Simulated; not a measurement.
```sh
dft run in.yaml --threads 2 --pin off --events-out ev --progress --plain --max-ram 4352MiB
```

```yaml
crystal:
  periodic: [false, false, false]
  atoms:
    - {symbol: C, position_ang: [-0.471840, 0.591418, -0.316039]}
    - {symbol: C, position_ang: [0.663162, -0.170417, 0.284403]}
    - {symbol: N, position_ang: [0.699212, -1.394335, 0.593676]}
    - {symbol: H, position_ang: [-0.169462, 1.031610, -1.271203]}
    - {symbol: H, position_ang: [-1.342844, -0.046269, -0.479449]}
    - {symbol: H, position_ang: [-0.757250, 1.422718, 0.335876]}
    - {symbol: H, position_ang: [1.571292, 0.411283, 0.476619]}
    - {symbol: H, position_ang: [-0.192272, -1.846009, 0.376116]}
basis:
  gaussian: {orbitals: def2-TZVPP}
hamiltonian: {xc: {name: B3LYP}, dispersion: d4}
```

Work out the structure from the coordinates.

It has 8 atoms: 2 carbon, 5 hydrogen and 1 nitrogen (C₂H₅N). This geometry has Cs symmetry. Coordination: 1 C tetrahedral; 1 C trigonal planar; 1 N bent.

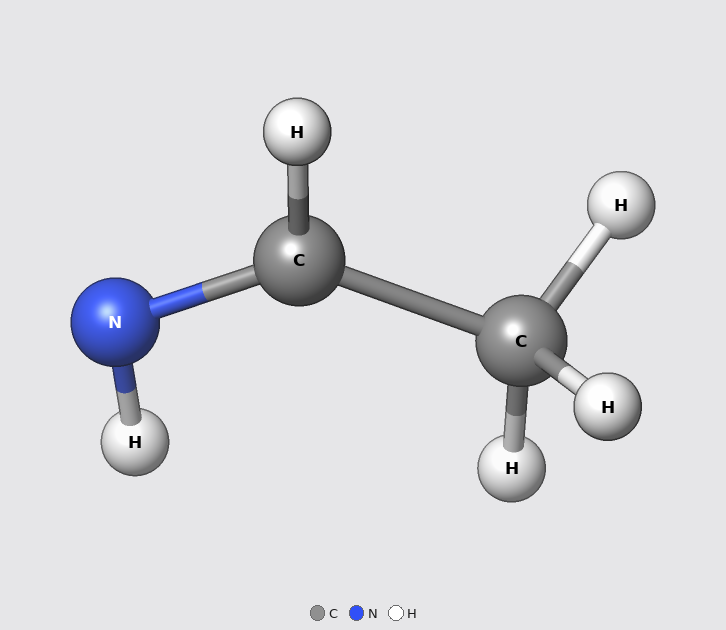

The B3LYP-D4/def2-TZVPP run behind this (8 atoms in its input) took 1.4 s of wall time on 2 threads of Arm Neoverse V2. The host was shared, and the program was a development build.
